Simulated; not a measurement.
Run report: AlC64 (charge +2), geometry relaxation (part 1 of 3)

System: AlC64 (defect cell, 65 atoms in the cell, total charge +2).
Method: DFT, PBEsol, PAW, plane waves.

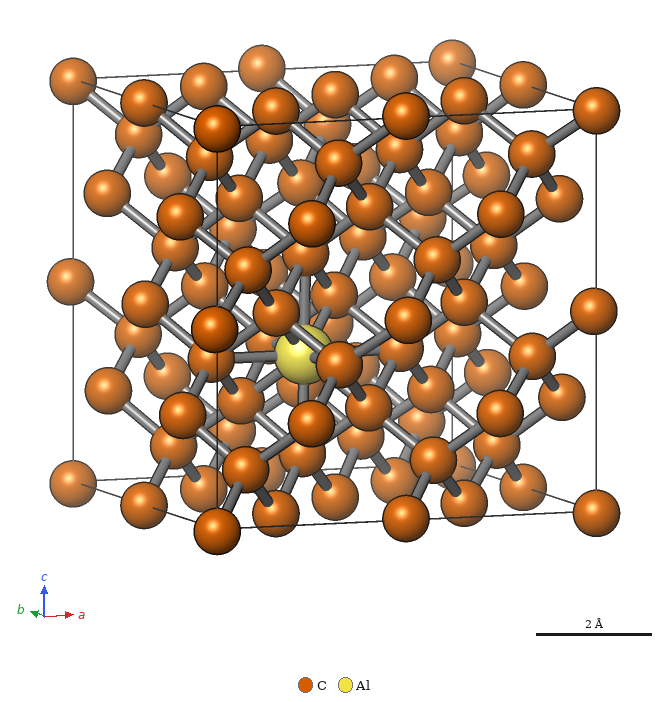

The starting structure (ball-and-stick view of the cell of the calculation, seen slightly off an axis). An atom can appear more than once, as a periodic image. Near neighbours in the periodic cell (some may lie outside the picture): C has 4 C at 1.45 to 1.60 Å; C has 1 Al at 1.49 to 1.82 Å and 4 C at 1.48 to 1.60 Å; Al has 10 C at 1.49 to 1.82 Å.

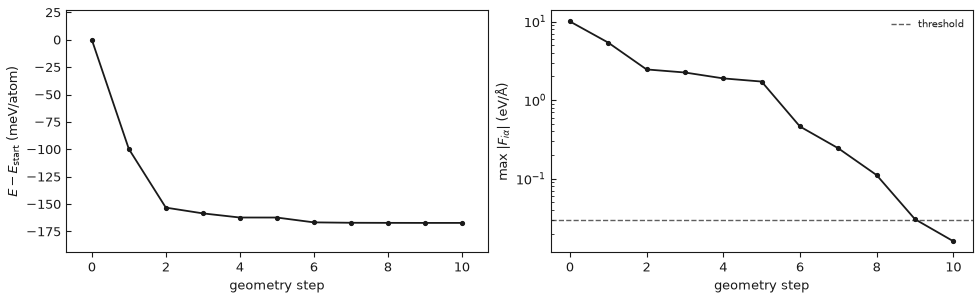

Progress of the relaxation, step by step (the first geometry is step 0 here and step 1 in the log).

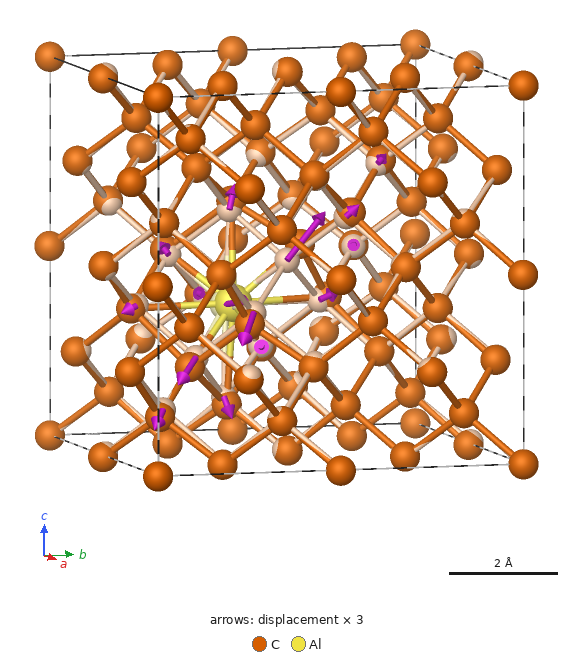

Start (faint) and end (solid) with the displacements as pink arrows, magnified 3 times (ball-and-stick view of the cell of the calculation (origin shifted), seen slightly off an axis). C8 moves most: 0.42 Å. By element the largest moves are C 0.42 Å, Al 0.27 Å. The lattice vectors keep their values. Among the contacts that change: C8–C61 1.543 → 2.243 Å, C57–Al65 1.717 → 2.071 Å, C18–Al65 1.489 → 1.785 Å, C35–Al65 1.529 → 1.785 Å. Bonds break: C8–C61 (1.54 → 2.24 Å). Among the angles that change: C16–C8–Al65 179.3° → 152.0°, C8–C16–C56 111.2° → 95.8°, C54–C26–Al65 125.5° → 113.4°. After 10 geometry steps the energy has fallen by 167 meV per atom. The largest force component goes from 10 to 0.016 eV/Å. (Atoms are counted from 1 in the order of the input.)

These pictures come from the run below.

**Input file**
```yaml
crystal:
  lattice:
    - [7.107606, 0.000000, 0.000000]
    - [0.000000, 7.107606, 0.000000]
    - [0.000000, 0.000000, 7.107606]
  atoms:
    - { symbol: C, position: [0.999563, 0.998499, 0.994480] }
    - { symbol: C, position: [0.994468, 0.003151, 0.496027] }
    - { symbol: C, position: [0.998310, 0.503174, 0.999386] }
    - { symbol: C, position: [0.000282, 0.500356, 0.499706] }
    - { symbol: C, position: [0.498994, 0.002930, 0.003582] }
    - { symbol: C, position: [0.504130, 0.000243, 0.495955] }
    - { symbol: C, position: [0.498727, 0.493781, 0.998832] }
    - { symbol: C, position: [0.498679, 0.500442, 0.499621], spin: 0.091 }
    - { symbol: C, position: [0.123024, 0.126515, 0.127085] }
    - { symbol: C, position: [0.128412, 0.123713, 0.623266] }
    - { symbol: C, position: [0.125348, 0.632489, 0.126409] }
    - { symbol: C, position: [0.126811, 0.625683, 0.619949] }
    - { symbol: C, position: [0.617999, 0.125824, 0.128781] }
    - { symbol: C, position: [0.626405, 0.121887, 0.626439] }
    - { symbol: C, position: [0.617042, 0.627081, 0.129665] }
    - { symbol: C, position: [0.621994, 0.625950, 0.624386] }
    - { symbol: C, position: [0.250635, 0.251773, 0.997738] }
    - { symbol: C, position: [0.250864, 0.249492, 0.496168], spin: 0.091 }
    - { symbol: C, position: [0.249609, 0.750170, 0.000099] }
    - { symbol: C, position: [0.253852, 0.754695, 0.503319] }
    - { symbol: C, position: [0.747235, 0.252272, 0.000932] }
    - { symbol: C, position: [0.746887, 0.251763, 0.500611] }
    - { symbol: C, position: [0.751587, 0.748217, 0.997737] }
    - { symbol: C, position: [0.746089, 0.745535, 0.504687] }
    - { symbol: C, position: [0.364319, 0.367389, 0.128017], spin: 0.091 }
    - { symbol: C, position: [0.376888, 0.378789, 0.624199], spin: 0.091 }
    - { symbol: C, position: [0.372828, 0.876028, 0.124888] }
    - { symbol: C, position: [0.374773, 0.876381, 0.625616] }
    - { symbol: C, position: [0.877927, 0.370092, 0.125668] }
    - { symbol: C, position: [0.872974, 0.378086, 0.621109] }
    - { symbol: C, position: [0.871512, 0.874876, 0.124276] }
    - { symbol: C, position: [0.873949, 0.872836, 0.631538] }
    - { symbol: C, position: [0.250297, 0.004235, 0.249992] }
    - { symbol: C, position: [0.251858, 0.004796, 0.746696] }
    - { symbol: C, position: [0.253242, 0.501106, 0.248192], spin: 0.091 }
    - { symbol: C, position: [0.247124, 0.497398, 0.752105] }
    - { symbol: C, position: [0.746461, 0.000936, 0.253732] }
    - { symbol: C, position: [0.749429, 0.003535, 0.748465] }
    - { symbol: C, position: [0.753500, 0.499735, 0.254096] }
    - { symbol: C, position: [0.749333, 0.504947, 0.743416] }
    - { symbol: C, position: [0.370004, 0.125783, 0.376810], spin: 0.091 }
    - { symbol: C, position: [0.368723, 0.128148, 0.877654] }
    - { symbol: C, position: [0.374685, 0.626140, 0.377735], spin: 0.091 }
    - { symbol: C, position: [0.376152, 0.627472, 0.875631] }
    - { symbol: C, position: [0.877613, 0.122825, 0.375258] }
    - { symbol: C, position: [0.876263, 0.123226, 0.878031] }
    - { symbol: C, position: [0.871667, 0.625650, 0.372653] }
    - { symbol: C, position: [0.875899, 0.624234, 0.872296] }
    - { symbol: C, position: [0.003336, 0.248151, 0.253001] }
    - { symbol: C, position: [0.998515, 0.252720, 0.746148] }
    - { symbol: C, position: [0.996429, 0.745272, 0.255920] }
    - { symbol: C, position: [0.996638, 0.754153, 0.745251] }
    - { symbol: C, position: [0.495370, 0.251486, 0.249429], spin: 0.091 }
    - { symbol: C, position: [0.499542, 0.256970, 0.748335] }
    - { symbol: C, position: [0.502922, 0.748381, 0.248316] }
    - { symbol: C, position: [0.505143, 0.747581, 0.748757] }
    - { symbol: C, position: [0.128492, 0.379043, 0.371952], spin: 0.091 }
    - { symbol: C, position: [0.123857, 0.378815, 0.873700] }
    - { symbol: C, position: [0.125171, 0.878061, 0.374892] }
    - { symbol: C, position: [0.125552, 0.875779, 0.871039] }
    - { symbol: C, position: [0.623759, 0.371951, 0.377345], spin: 0.091 }
    - { symbol: C, position: [0.622987, 0.374601, 0.871026] }
    - { symbol: C, position: [0.628219, 0.871831, 0.379989] }
    - { symbol: C, position: [0.623460, 0.874760, 0.873619] }
    - { symbol: Al, position: [0.369857, 0.370541, 0.373280], spin: 0.091 }
  symmetry: { detect: false }
kpoints:
  mp_grid: { grid: [1, 1, 1], shift: [0.25, 0.25, 0.25] }
hamiltonian:
  xc: pbesol
total_charge: 2
magnetization:
  spin_polarized: true
scf:
  occupations: { method: fermi_dirac, width: 0.01 }
relax:
  f_tol: 0.03
  max_steps: 80
  escape_saddle: false
  adjacent_minimum: "off"
output:
  forces: true
  eigenvalues: true
  populations: true
  charged_corrections: { epsilon: 5.7 }
```

Command:
```bash
dft run in.yaml --threads 4 --pin off --max-ram 42750MiB --runs-dir r --events-out ev --progress --plain --backend cuda --devices 0, --max-vram 37GiB
```

**Log**
```
Pseudopotentials: kind: paw
Functional definition: PBEsol
  exchange = pbesol_x
  correlation = pbesol_c
Crystal: 65 atoms, lattice volume = 359.062 Å³
Basis set: ecut = 420 eV, 7075 PW (Γ), exchange–correlation on 96×96×96 points (8 copies of the dense FFT grid, shifted against one another)
Bands: 195, of which v1, the nominal top of the filled ones, is band 129 counted from 1 (128 counted from 0)
Symmetry: 1 space group operations
k-points: 1
Non-local potential: C, projectors of the file, l = 0: 2, l = 1: 2, l = 2: 1
Non-local potential: Al, projectors of the file, l = 0: 2, l = 1: 2, l = 2: 1
PAW form: soft (Blöchl's): semilocal exchange-correlation on the pseudo side does not see the compensation charge
PAW frozen core: C, regenerated for the run's functional, and the local potential with it (the file was generated under x = pbe(κ = 0.804, μ = 0.2195149727645171), c = pbe(β = 0.06672455060314922))
PAW frozen core: Al, regenerated for the run's functional, and the local potential with it (the file was generated under x = pbe(κ = 0.804, μ = 0.2195149727645171), c = pbe(β = 0.06672455060314922))
PAW one-centre angular grid: C, 110 points (default); XC on 64 Gauss nodes
PAW one-centre angular grid: Al, 110 points (default); XC on 64 Gauss nodes
Initial density: superposition of atomic densities (chi_scale 0.1, normalization cell, long waves kept (reshape's long-wave potential 0.13 eV rms))
Starting moments: Σ|m| = 1.001 μB on 11 of 65 sites
Initial wavefunctions: pseudopotential atomic-orbital guess
Functional: x = pbesol(κ = 0.804, μ = 0.12345679012345678), c = pbesol(β = 0.046)
SCF iter   1: F=—  HF=-16336.375499 eV  |F-HF|=—  |Δ(HF+E_count)|=         —  Δρ=7.40e-2 (↑7.36e-2 ↓7.40e-2)  dr2=6.05e1  dr2_m=4.28e-2  M=0.973 μB ∫|m|=0.991 μB  β_m=0.30  ethr=3.10e-3  ⟨swp⟩=6.0  Hψ=1590  notcnv=0  defer=105
preconditioner: auto → Resta (q_TF=auto, 2.580 Å⁻¹)  ε∞=4.3  [insulator: Δε(μ)=0.086 eV  Ē_g=17.195 eV  σ=0.010 eV  W_gap=0.97  n_scr=92 (ndim 8)  ℏωp=31.4 eV  f_vac=0.000  D(μ)=2.67/eV (n_scr^D=6)  ε∞_Penn≈4.3]
spin=Collinear: Resta preconditioning applied to the charge; magnetization (m = ρ↑ − ρ↓) channel mixes plain (no charge-response kernel on spin).
SCF iter   2: F=—  HF=-16326.006372 eV  |F-HF|=—  |Δ(HF+E_count)|=    1.04e1  Δρ=5.33e-2 (↑5.30e-2 ↓5.33e-2)  dr2=3.12e1  dr2_m=2.33e-2  M=0.996 μB ∫|m|=1.015 μB  β_m=0.30  ethr=3.10e-3  ⟨swp⟩=4.0  Hψ=721  notcnv=0  defer=120
SCF iter   3: F=—  HF=-16314.547649 eV  |F-HF|=—  |Δ(HF+E_count)|=    1.15e1  Δρ=8.77e-3 (↑8.77e-3 ↓8.40e-3)  dr2=9.80e-1  dr2_m=1.19e-2  M=0.997 μB ∫|m|=1.016 μB  β_m=0.30  ethr=3.10e-3  ⟨swp⟩=4.0  Hψ=557  notcnv=0  defer=120
SCF iter   4: F=—  HF=-16314.475902 eV  |F-HF|=—  |Δ(HF+E_count)|=   7.17e-2  Δρ=4.28e-3 (↑4.28e-3 ↓4.25e-3)  dr2=1.48e-1  dr2_m=6.80e-3  M=0.999 μB ∫|m|=1.024 μB  β_m=0.30  ethr=3.81e-4  ⟨swp⟩=3.0  Hψ=471  notcnv=0  defer=120
SCF iter   5: F=—  HF=-16314.528841 eV  |F-HF|=—  |Δ(HF+E_count)|=   5.29e-2  Δρ=2.35e-3 (↑2.23e-3 ↓2.35e-3)  dr2=2.40e-2  dr2_m=4.04e-3  M=1.000 μB ∫|m|=1.032 μB  β_m=0.30  ethr=5.75e-5  ⟨swp⟩=4.0  Hψ=555  notcnv=0  defer=120
SCF iter   6: F=—  HF=-16314.549992 eV  |F-HF|=—  |Δ(HF+E_count)|=   2.12e-2  Δρ=1.14e-3 (↑1.14e-3 ↓9.81e-4)  dr2=3.69e-3  dr2_m=2.26e-3  M=1.000 μB ∫|m|=1.037 μB  β_m=0.30  ethr=9.34e-6  ⟨swp⟩=3.0  Hψ=552  notcnv=0  defer=120
SCF iter   7: F=—  HF=-16314.553778 eV  |F-HF|=—  |Δ(HF+E_count)|=   3.79e-3  Δρ=6.64e-4 (↑6.64e-4 ↓6.47e-4)  dr2=6.24e-4  dr2_m=1.31e-3  M=1.000 μB ∫|m|=1.043 μB  β_m=0.30  ethr=1.44e-6  ⟨swp⟩=2.5  Hψ=661  notcnv=0  defer=120
Mixer restart at iter 7: flushing history
spin-set hold released at iteration 7 (site moments contracting): the magnetisation degrees of freedom join the quasi-Newton model from the next iteration; the mixer history was flushed
SCF iter   8: F=—  HF=-16314.554657 eV  |F-HF|=—  |Δ(HF+E_count)|=   8.79e-4  Δρ=5.01e-4 (↑5.01e-4 ↓4.78e-4)  dr2=2.34e-4  dr2_m=7.45e-4  M=1.000 μB ∫|m|=1.047 μB  β_m=0.65  ethr=2.43e-7  ⟨swp⟩=2.0  Hψ=528  notcnv=0  defer=120
SCF iter   9: F=—  HF=-16314.555854 eV  |F-HF|=—  |Δ(HF+E_count)|=   1.20e-3  Δρ=6.24e-5 (↑6.24e-5 ↓5.89e-5)  dr2=3.21e-6  dr2_m=1.10e-5  M=1.000 μB ∫|m|=1.060 μB  β_m=0.77  ethr=9.12e-8  ⟨swp⟩=3.0  Hψ=639  notcnv=0  defer=120
SCF iter  10: F=—  HF=-16314.555869 eV  |F-HF|=—  |Δ(HF+E_count)|=   1.44e-5  Δρ=1.27e-5 (↑1.27e-5 ↓8.15e-6)  dr2=4.21e-7  dr2_m=2.79e-7  M=1.000 μB ∫|m|=1.062 μB  β_m=0.87  ethr=1.25e-9  ⟨swp⟩=17.5  Hψ=2644  notcnv=0
SCF iter  11: F=-16314.555869 eV  HF=-16314.555869 eV  |F-HF|=3.29e-8  |Δ(HF+E_count)|=   3.27e-7  Δρ=3.57e-6 (↑2.35e-6 ↓3.57e-6)  dr2=7.06e-8  dr2_m=1.57e-8  M=1.000 μB ∫|m|=1.062 μB  ethr=1.64e-10  ⟨swp⟩=2.0  Hψ=655  notcnv=0
SCF 1 converged in 11 iterations: F = -16314.555869 eV  dr2 = 7.06e-8
  greatest PAW one-centre occupation: 1.017 electrons in one spin orbital (limit 2), on the Al atom at site 64 (counted from 0), in its partial waves of l = 2
relax step   1: F+E_penalty+E_count = -16314.55586899 eV  Δ(F+E_penalty+E_count) = +0.000e0 eV  max|allowed force component| = 1.003e1 eV/Å  Δτ_max = 0.0000 Å  (11 SCF iters, dr2 threshold 2.25e-5 eV, accepted)
Initial density: handed on by an earlier stage of this run
Starting moments: Σ|m| = 1.001 μB on 11 of 65 sites; this step starts from the density that it was given
Initial wavefunctions: those handed on with the density
iter 1 solved again at ethr=5.06e-4 eV; its pass at ethr=3.10e-3 eV (dr2=1.30e0 eV) is discarded
SCF iter   1: F=—  HF=-16321.390186 eV  |F-HF|=—  |Δ(HF+E_count)|=         —  Δρ=9.52e-3 (↑9.31e-3 ↓9.52e-3)  dr2=1.28e0  dr2_m=4.15e-3  M=1.000 μB ∫|m|=1.058 μB  β_m=0.30  ethr=5.06e-4  ⟨swp⟩=1.5  Hψ=1443  notcnv=0  defer=112
preconditioner: auto → Resta (q_TF=auto, 2.580 Å⁻¹)  ε∞=4.4  [insulator: Δε(μ)=0.156 eV  Ē_g=17.033 eV  σ=0.010 eV  W_gap=1.00  n_scr=92 (ndim 8)  ℏωp=31.4 eV  f_vac=0.000  D(μ)=0.09/eV (n_scr^D=0)  ε∞_Penn≈4.4]
spin=Collinear: Resta preconditioning applied to the charge; magnetization (m = ρ↑ − ρ↓) channel mixes plain (no charge-response kernel on spin).
SCF iter   2: F=—  HF=-16321.164622 eV  |F-HF|=—  |Δ(HF+E_count)|=   2.26e-1  Δρ=6.22e-3 (↑6.05e-3 ↓6.22e-3)  dr2=4.34e-1  dr2_m=2.19e-3  M=1.000 μB ∫|m|=1.059 μB  β_m=0.53  ethr=4.97e-4  ⟨swp⟩=3.0  Hψ=304  notcnv=0  defer=113
SCF iter   3: F=—  HF=-16321.034159 eV  |F-HF|=—  |Δ(HF+E_count)|=   1.30e-1  Δρ=1.24e-3 (↑1.20e-3 ↓1.24e-3)  dr2=9.52e-3  dr2_m=2.07e-4  M=1.000 μB ∫|m|=1.061 μB  β_m=0.60  ethr=1.69e-4  ⟨swp⟩=3.5  Hψ=550  notcnv=0  defer=116
SCF iter   4: F=—  HF=-16321.033434 eV  |F-HF|=—  |Δ(HF+E_count)|=   7.26e-4  Δρ=3.26e-4 (↑3.26e-4 ↓2.87e-4)  dr2=9.66e-4  dr2_m=3.71e-5  M=1.000 μB ∫|m|=1.062 μB  β_m=0.74  ethr=3.70e-6  ⟨swp⟩=3.5  Hψ=700  notcnv=0  defer=116
iter 5 did not close the SCF: its close was put off for a magnetic moment that had not settled (scf_convergence_deferred on its scf_iter line)
SCF iter   5: F=-16321.033307 eV  HF=-16321.033335 eV  |F-HF|=2.82e-5  |Δ(HF+E_count)|=   9.82e-5  Δρ=5.91e-5 (↑5.91e-5 ↓4.61e-5)  dr2=4.77e-5  dr2_m=1.82e-6  M=1.000 μB ∫|m|=1.062 μB  β_m=0.84  ethr=3.89e-8  ⟨swp⟩=12.0  Hψ=2334  notcnv=0
```

Run time: the PBEsol relaxation behind this (65 atoms in its input) needed 40 s (wall time) on one NVIDIA H100 GPU, with 4 threads of AMD EPYC 7R13. The host was shared, and the program was a development build.
